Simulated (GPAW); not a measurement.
# Al chain with two Li atoms in line: current against bias, fitted and tested on a withheld row

System: Al chain with two Li atoms in line, 14 Al and 2 Li in the cell. Cell as run: a = 9.000, b = 9.000, c = 39.387 Å, angles 90.0, 90.0, 90.0°, 16 atoms. From the study “Ballistic transport through an Al chain with two Li atoms in line, from relaxation to T(E)”.

Method: GPAW LCAO, PAW setups; relaxation of the junction within the symmetry of its start, lead ends held; GPAW LCAO, PAW setups; Landauer transmission from Green's functions with principal layers (ASE), zero bias (GPAW 26.7.0). Settings shared by all rows: DZP basis, PBE, grid spacing 0.2 Å, smearing width 0.1 eV, energies (-2, 2, 0.025) eV, broadening 0.0001 eV, 1×1×2 SCF mesh, 12 k-points along the leads, period 9.6 Å, temperature 300 K. The leads kept an estimated spacing and the cell its length, so the junction may be under some tension or compression. The geometry comes from the orbital basis, which tends to overbind, and kept the symmetry of the start, so a structure of lower symmetry may lie lower. The currents use the zero-bias T(E) throughout, which holds only while the bias is small against the distance to the nearest feature.

Current through one cell, from the zero-bias transmission. not self-consistent under bias; the bias window is split evenly.

Computed values, one withheld:

| bias (V) | current (μA) |
| --- | --- |
| 0.1 | 0.0082 |
| 0.2 | 0.0161 |
| 0.5 | 0.0365 |
| 1 | ? |
| 1.5 | 0.0978 |
| 2 | 0.1572 |

**Question.** Choose a law, fit it, and give the withheld current (bias = 1 V).

**Law.** With a transmission fixed at zero bias and a window split evenly, the current is odd in the bias: the first term is the conductance and the next ones follow the change of the transmission across the window. In symbols, I = c1 V + c3 V³ + c5 V⁵, with current in μA.

**Fit.** Least squares on 5 rows gives c1 = 0.076925, c3 = -0.012474 and c5 = 0.0032236.

| bias (V) | computed | fit | computed − fit |
| --- | --- | --- | --- |
| 0.1 | 0.0082 | 0.00768 | 0.00052 |
| 0.2 | 0.0161 | 0.01529 | 0.00081 |
| 0.5 | 0.0365 | 0.03700 | -0.00050 |
| 1.5 | 0.0978 | 0.09777 | 0.00003 |
| 2 | 0.1572 | 0.15721 | -0.00001 |

In this fit the linear term is a conductance of 9.9e-4 G₀ (G₀ = 77.48 μS).

**Prediction.** At bias = 1 V the law predicts 0.06767 μA. The computed value is 0.0645 μA, 0.00317 below the prediction (4.7 % of it). The row lies between fitted rows, so this is an interpolation. The miss is 6.5 times the rms residual of the fit, 0.00049.

So the prediction fails: the law follows the fitted rows but not this one.

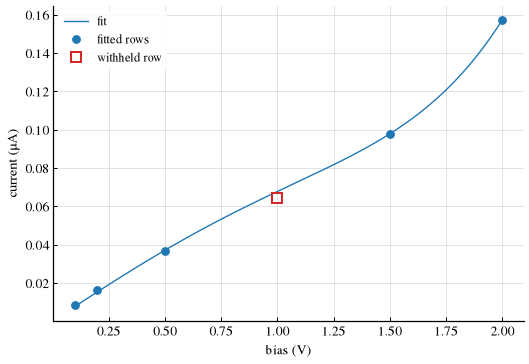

The rows, the fitted law and the withheld row.

Cost of the run (GPAW, transmission, PBE, LCAO, LiAl7, 16 atoms, k-mesh 1×1×2, basis dzp, transverse mesh 1×1): 1.9 min of wall time on 1 thread of Arm Neoverse N1, shared host.

[Hosts, paths, dates, database ids (printed as entryN), source tags and the programs' standing remarks are cut or masked in the printed files.]
